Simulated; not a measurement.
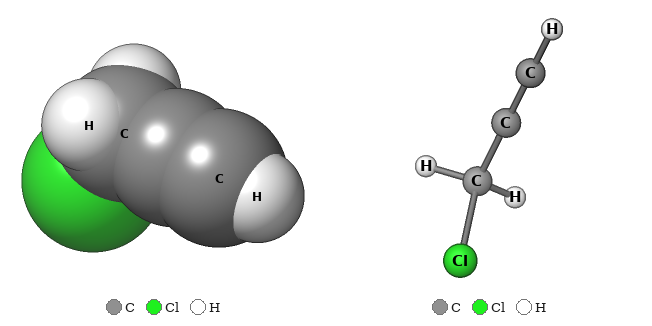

The same structure drawn twice, from different directions.

The geometry was computed by an optimisation with PBE-D4/def2-SVP. No frequency run is at hand to confirm it as a minimum.

### Which formula does it have?

C3H3Cl, 7 atoms: 3 carbon, 3 hydrogen and 1 chlorine.

### What is the point group of this geometry?

Cs.

### Count the bonded pairs by element.

3 C–H, 2 C–C, 1 C–Cl. Sticks follow a distance rule.

### How many sets of symmetry-equivalent atoms are there?

6: 1 C, 1 C, 1 C, 1 Cl, 1 H, 2 H.

Time and hardware: the calculation behind this (7 atoms in its input) needed 13 s of wall time on 2 threads of Arm Neoverse V1. The host was shared, and the program was a development build.
